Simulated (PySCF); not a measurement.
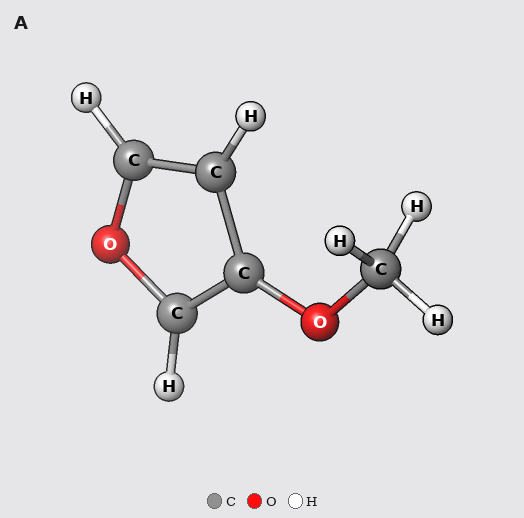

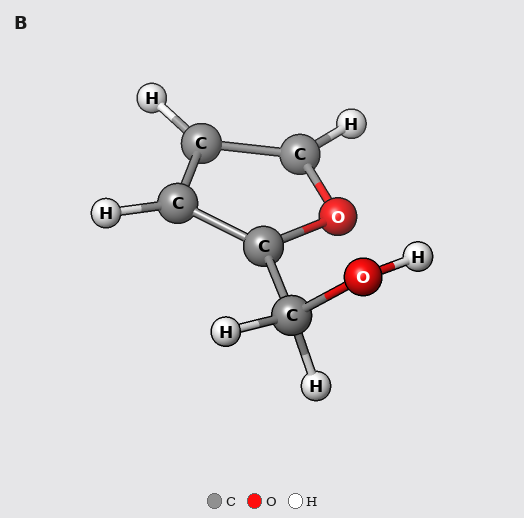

2 stationary structures of one formula. Geometries: PBE0-D3(BJ)/def2-SVP. Electronic energies: PBE0/pcSseg-1 (PySCF 2.14.0), without zero-point energy. No frequency run is at hand to confirm each as a minimum. Each is one conformer, not always the lowest.

Are they conformers, stereoisomers or constitutional isomers?

Answer. They are constitutional isomers of C5H6O2: A `COc1ccoc1`, B `OCc1ccco1`.

Which structure is the most stable?

Answer. B is lowest; A lies 46.6 kJ/mol above it.

Timing: of two timed runs behind this (PBE0/pcSseg-1 NMR shielding; inputs of 13 atoms), the shorter needed 11 s of wall time and the longer 14 s, on one thread (processor not recorded).
